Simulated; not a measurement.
**ScSb3S: single-point calculation**

System: ScSb3S (10 atoms in the cell).
Method: DFT PBE, scalar-relativistic, plane waves, PAW, no spin polarisation.

The structure was made by a generator, so it may or may not be a known phase. Figures and captions count atoms from 1; the log counts them from 0 in places.

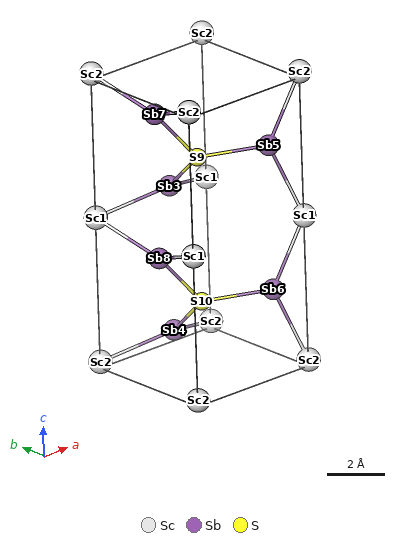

Fig. 1: The input geometry (ball-and-stick view of the cell of the calculation, seen at an oblique angle; atoms are numbered from 1 in the order of the input). Near neighbours in the crystal (not all of them lie inside the picture): Sc has 6 Sb at 2.91 to 2.93 Å; Sb has 1 S at 2.56 Å and 2 Sc at 2.91 to 2.93 Å; S has 3 Sb at 2.56 Å.

## Input file
```yaml
crystal:
  lattice:
    - [-3.685968664, -2.1280950003, -3.2254552983]
    - [0.0, 4.2561900007, -3.2254552983]
    - [7.3719373279, -4.2561900007, -6.4509105966]
  atoms:
    - { symbol: Sc, position: [0.0281759581, 0.0281759581, 0.5140879791] }
    - { symbol: Sc, position: [0.0281759581, 0.0281759581, 0.0140879791] }
    - { symbol: Sb, position: [0.5338013815, 0.841256689, 0.5782129916] }
    - { symbol: Sb, position: [0.5338013815, 0.841256689, 0.0782129916] }
    - { symbol: Sb, position: [0.841256689, 0.1564259831, 0.7669006908] }
    - { symbol: Sb, position: [0.841256689, 0.1564259831, 0.2669006908] }
    - { symbol: Sb, position: [0.1564259831, 0.5338013815, 0.9206283445] }
    - { symbol: Sb, position: [0.1564259831, 0.5338013815, 0.4206283445] }
    - { symbol: S, position: [0.4714399983, 0.4714399983, 0.7357199992] }
    - { symbol: S, position: [0.4714399983, 0.4714399983, 0.2357199992] }
basis:
  ecutwfc: 420
kpoints:
  mp_grid: { grid: [4, 4, 2] }
hamiltonian:
  xc: pbe
scf:
  occupations: { method: gaussian, width: 0.2 }
  lower_state_search: "off"
output:
  forces: true
  stress: true
  eigenvalues: true
```

Command:
```bash
dft run input.yaml --threads 1 --pin off --max-ram 2560MiB --backend cpu --events-out ev --progress --plain --runs-dir out
```

## Log
```
Engine: dft, x86_64-unknown-linux-gnu
Pseudopotentials: kind: paw
Pseudopotential: Sc, paw, valence charge 11, recommended cutoff 420 eV (normal), Sc.paw
Pseudopotential: Sb, paw, valence charge 15, recommended cutoff 420 eV (normal), Sb.paw
Pseudopotential: S, paw, valence charge 6, recommended cutoff 420 eV (normal), S.paw
Functional definition: PBE
  parameter kappa = 0.804
  parameter beta = 0.06672455060314922
  exchange = pbe_x(kappa = kappa, mu = beta*pi^2/3)
  correlation = pbe_c(beta = beta)
Crystal: 10 atoms, lattice volume = 303.609 Å³
Basis set: ecut = 420 eV, 5925 PW (Γ), exchange–correlation on 72×72×144 points (8 copies of the dense FFT grid, shifted against one another)
Bands: 75, of which v1, the nominal top of the filled ones, is band 62 counted from 1 (61 counted from 0)
Symmetry: 2 space group operations
Space group: R3 (ITA 146), of the structure as read, at distance tolerance 6.7e-5 Å
k-points: 20 of 32 (time reversal used)
Non-local potential: Sc, projectors of the file, l = 0: 3, l = 1: 2, l = 2: 3, l = 3: 1
Non-local potential: Sb, projectors of the file, l = 0: 2, l = 1: 2, l = 2: 2, l = 3: 2
Non-local potential: S, projectors of the file, l = 0: 2, l = 1: 2, l = 2: 2
PAW form: soft (Blöchl's): semilocal exchange-correlation on the pseudo side does not see the compensation charge
PAW one-centre angular grid: Sc, 590 points (default); XC on 64 Gauss nodes
PAW one-centre angular grid: Sb, 590 points (default); XC on 64 Gauss nodes
PAW one-centre angular grid: S, 110 points (default); XC on 64 Gauss nodes
Initial density: superposition of atomic densities (neutral atoms: chi_scale 0, normalization atom), corrected by the library's trained network
Initial wavefunctions: pseudopotential atomic-orbital guess
Functional: x = pbe(κ = 0.804, μ = 0.2195149727645171), c = pbe(β = 0.06672455060314922)
SCF iter   1: F=—  HF=-44983.708112 eV  |F-HF|=—  |Δ(HF+E_count)|=         —  Δρ=2.96e-3  dr2=5.52e-2  ethr=1.77e-3  ⟨swp⟩=6.0  Hψ=5664  notcnv=0
preconditioner: auto → LDOS  [metal: Δε(μ)=0.211 eV  Ē_g=6.778 eV  σ=0.200 eV  W_gap=0.50  n_scr=56 (ndim 8)  ℏωp=14.8 eV  f_vac=0.023  D(μ)=4.78/eV (n_scr^D=22)  β→1.0]
SCF iter   2: F=—  HF=-44983.703284 eV  |F-HF|=—  |Δ(HF+E_count)|=   4.83e-3  Δρ=1.68e-3  dr2=1.32e-2  ethr=4.45e-5  ⟨swp⟩=2.1  Hψ=2363  notcnv=0
SCF iter   3: F=—  HF=-44983.700902 eV  |F-HF|=—  |Δ(HF+E_count)|=   2.38e-3  Δρ=3.91e-4  dr2=8.71e-4  ethr=1.06e-5  ⟨swp⟩=2.1  Hψ=2044  notcnv=0
SCF iter   4: F=—  HF=-44983.700882 eV  |F-HF|=—  |Δ(HF+E_count)|=   2.05e-5  Δρ=1.16e-4  dr2=5.27e-5  ethr=7.02e-7  ⟨swp⟩=2.0  Hψ=1974  notcnv=0
SCF iter   5: F=—  HF=-44983.701076 eV  |F-HF|=—  |Δ(HF+E_count)|=   1.95e-4  Δρ=2.52e-5  dr2=1.69e-6  ethr=4.25e-8  ⟨swp⟩=3.0  Hψ=3017  notcnv=0
SCF iter   6: F=—  HF=-44983.701078 eV  |F-HF|=—  |Δ(HF+E_count)|=   1.97e-6  Δρ=8.60e-6  dr2=2.45e-7  ethr=1.36e-9  ⟨swp⟩=3.0  Hψ=2970  notcnv=0
SCF iter   7: F=-44983.701078 eV  HF=-44983.701078 eV  |F-HF|=6.11e-10  |Δ(HF+E_count)|=   3.47e-8  Δρ=2.80e-6  dr2=3.22e-8  ethr=8.06e-11  ⟨swp⟩=10.6  Hψ=6325  notcnv=0
SCF 1 converged in 7 iterations: F = -44983.701078 eV  dr2 = 3.22e-8
  greatest PAW one-centre occupation: 0.998 electrons in one spin orbital (limit 2), on the Sc atom at site 1 (counted from 0), in its partial waves of l = 0
```

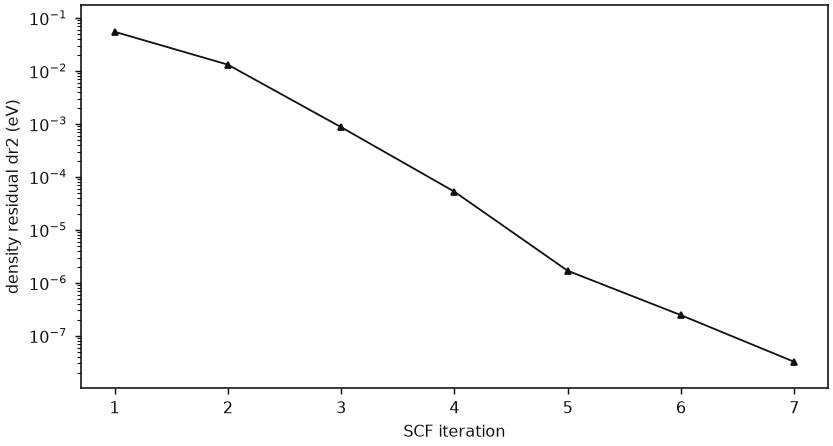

Fig. 2: Convergence of the self-consistent field: density residual dr2 against the SCF iteration. The residual falls at every step.

```
SCF converged after 7 iterations
Free energy (F): -44983.701078 eV
Harris-Foulkes:  -44983.701078 eV  (|F-HF|=6.11e-10)
Internal energy: -44983.603238 eV  (E = F + TS)
E sigma→0 (E₀):  -44983.652158 eV
Entropy (-TS):   -0.097840 eV (-9.784 meV/atom)
Fermi energy:    7.568341 eV
--- Per-component energies (eV) ---
  E_band       = -1567.676215
  E_kinetic    = 1974.545651
  E_local      = -12979.550647  (includes V_loc(G=0)·N_el)
  E_nonlocal   = 2399.208934
  E_hartree    = 5629.556267
  E_xc         = -1230.685034
  E_vxc        = -1006.886353  (∫ρ·V_xc dr)
  E_paw        = -30566.630956  (= ΣΔE_a)
  E_vpaw       = -3214.108678  (= ΣTr[D̂ρ^β])
  E_aug_tail   = 0.000014  (compensation charges beyond the density's cutoff)
  E_ewald      = -10210.047468
  E_smearing   = -0.097840  (= −TS)
  E_closure    = -0.000000  (closes the sum)
  Σ components = -44983.701078   (vs F -44983.701078, Δ=0.00e0)
--- Forces (eV/Å), atoms counted from 1 ---
  atom   1  Sc    -0.00000067    -0.00000048    -0.01565784
  atom   2  Sc    -0.00000067    -0.00000048    -0.01565784
  atom   3  Sb     0.01497409    -0.02342528     0.01196666
  atom   4  Sb     0.01497409    -0.02342528     0.01196666
  atom   5  Sb     0.01280002     0.02468048     0.01196642
  atom   6  Sb     0.01280002     0.02468048     0.01196642
  atom   7  Sb    -0.02777422    -0.00125524     0.01196654
  atom   8  Sb    -0.02777422    -0.00125524     0.01196654
  atom   9  S     -0.00000001     0.00000005    -0.02034338
  atom  10  S     -0.00000001     0.00000005    -0.02034338
  max |Σ_I F_I| component: 2.03e-4 eV/Å
--- Stress (GPa, compression-positive) ---
        0.138988       0.000000      -0.000000
       -0.000001       0.138987      -0.000000
       -0.000000      -0.000000      -0.144477
  P = ⅓ Tr σ = 0.0445 GPa (0.445 kbar)
--- Band table (eV; the first three rows and the last of 20) ---
  k-point 0: bands = ["-42.1314", "-42.1314", "-21.3727", "-21.3574", "-21.3531", "-21.3373", "-21.3366", "-21.3360", "-21.3360", "-21.3352", "-21.3256", "-21.3244", "-21.3244", "-21.3113", "-21.2335", "-21.2309", "-21.2309", "-21.2299", "-21.2272", "-21.2080", "-21.2008", "-21.1757", "-21.1699", "-21.1631", "-21.1631", "-21.1513", "-21.1454", "-21.1411", "-21.1359", "-21.1196", "-21.1196", "-21.1081", "-20.7733", "-20.7603", "-20.7603", "-20.7565", "-20.6832", "-20.6807", "-6.2291", "-6.0978", "-2.4757", "-1.7195", "-1.1739", "-1.1372", "-1.1372", "-0.2328", "3.2280", "3.3509", "3.3509", "3.3638", "3.9864", "4.5142", "4.7878", "5.2874", "5.2874", "5.6630", "6.2436", "6.3461", "6.5751", "7.0783", "7.0783", "7.5302", "8.0073", "8.1889", "8.3723", "8.4372", "8.4372", "8.8002", "9.2088", "9.2118", "10.0136", "10.0136", "10.1401", "10.2507", "10.6928"]
  k-point 1: bands = ["-42.1314", "-42.1314", "-21.3680", "-21.3680", "-21.3406", "-21.3406", "-21.3366", "-21.3366", "-21.3355", "-21.3355", "-21.3295", "-21.3295", "-21.3148", "-21.3148", "-21.2324", "-21.2324", "-21.2289", "-21.2289", "-21.2239", "-21.2239", "-21.1822", "-21.1822", "-21.1704", "-21.1704", "-21.1543", "-21.1543", "-21.1432", "-21.1432", "-21.1305", "-21.1305", "-21.1111", "-21.1111", "-20.7701", "-20.7701", "-20.7555", "-20.7555", "-20.6817", "-20.6817", "-6.1658", "-6.1658", "-2.1594", "-2.1594", "-1.2520", "-1.2520", "-0.5343", "-0.5343", "3.2395", "3.2395", "3.4478", "3.4478", "4.3147", "4.3147", "4.7562", "4.7562", "5.7625", "5.7625", "6.1963", "6.1963", "6.6363", "6.6363", "7.4516", "7.4516", "7.8552", "7.8552", "8.5103", "8.5103", "8.9249", "8.9249", "9.3315", "9.3315", "9.8006", "9.8006", "10.1690", "10.1690", "10.7402"]
  k-point 2: bands = ["-42.1314", "-42.1313", "-21.3680", "-21.3662", "-21.3419", "-21.3406", "-21.3370", "-21.3366", "-21.3355", "-21.3312", "-21.3295", "-21.3253", "-21.3148", "-21.3137", "-21.2324", "-21.2310", "-21.2289", "-21.2239", "-21.2239", "-21.2080", "-21.2013", "-21.1822", "-21.1729", "-21.1704", "-21.1543", "-21.1539", "-21.1476", "-21.1432", "-21.1323", "-21.1305", "-21.1116", "-21.1111", "-20.7770", "-20.7701", "-20.7578", "-20.7555", "-20.6817", "-20.6791", "-6.1658", "-6.0526", "-2.3994", "-2.1594", "-1.3795", "-1.2520", "-0.5343", "-0.2273", "3.0683", "3.2395", "3.3557", "3.4478", "4.1371", "4.3147", "4.7562", "5.0114", "5.6374", "5.7625", "5.9555", "6.1963", "6.6066", "6.6363", "7.1520", "7.4516", "7.7376", "7.8552", "8.5103", "8.7944", "8.9249", "9.0924", "9.3315", "9.4574", "9.8006", "9.9920", "10.1690", "10.2561", "10.7402"]
  k-point 19: bands = ["-42.1313", "-42.1313", "-21.3652", "-21.3652", "-21.3400", "-21.3400", "-21.3338", "-21.3338", "-21.3289", "-21.3289", "-21.3248", "-21.3248", "-21.3145", "-21.3145", "-21.2226", "-21.2226", "-21.2156", "-21.2156", "-21.2067", "-21.2067", "-21.2008", "-21.2008", "-21.1839", "-21.1839", "-21.1643", "-21.1643", "-21.1475", "-21.1475", "-21.1288", "-21.1288", "-21.1168", "-21.1168", "-20.7798", "-20.7798", "-20.7640", "-20.7640", "-20.6766", "-20.6766", "-5.9655", "-5.9655", "-2.2488", "-2.2488", "-1.6504", "-1.6504", "-0.2009", "-0.2009", "2.8908", "2.8908", "3.1455", "3.1455", "3.4958", "3.4958", "4.8301", "4.8301", "5.9799", "5.9799", "6.4241", "6.4241", "6.7182", "6.7182", "7.2568", "7.2568", "8.3323", "8.3323", "8.8904", "8.8904", "9.4075", "9.4075", "9.6302", "9.6302", "9.7694", "9.7694", "10.0882", "10.0882", "10.7135"]
```

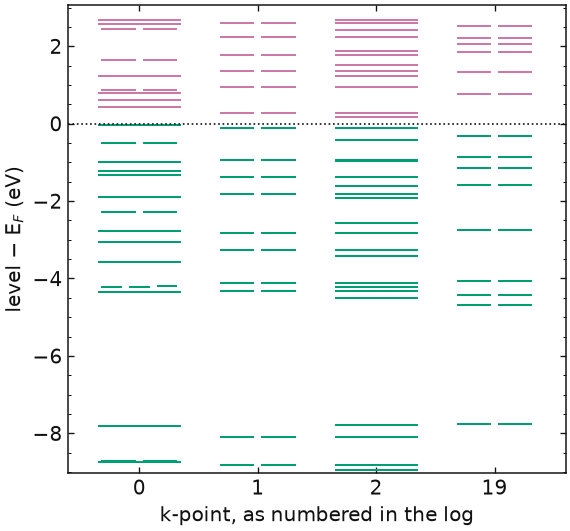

Fig. 3: Kohn–Sham levels near the Fermi level (dotted) at the few k-points that the log prints; levels within 0.02 eV of each other stand side by side. The system is metallic on the full mesh.

## Key numbers

- outcome: converged
- space group (tolerance 0.01 Å): R3 (146)
- electrons treated: 124
- free energy: −44983.7011 eV
- Fermi energy: 7.568 eV
- gap on the k-point mesh: none (metallic)
- pressure: 0.04 GPa
- largest force (length of the vector): 0.030 eV/Å
- hardware: 1 thread of Intel Xeon @ 2.90GHz (Ice Lake), 192 GiB of memory available, shared host
- wall time: 28 s
- peak memory: 0.71 GiB
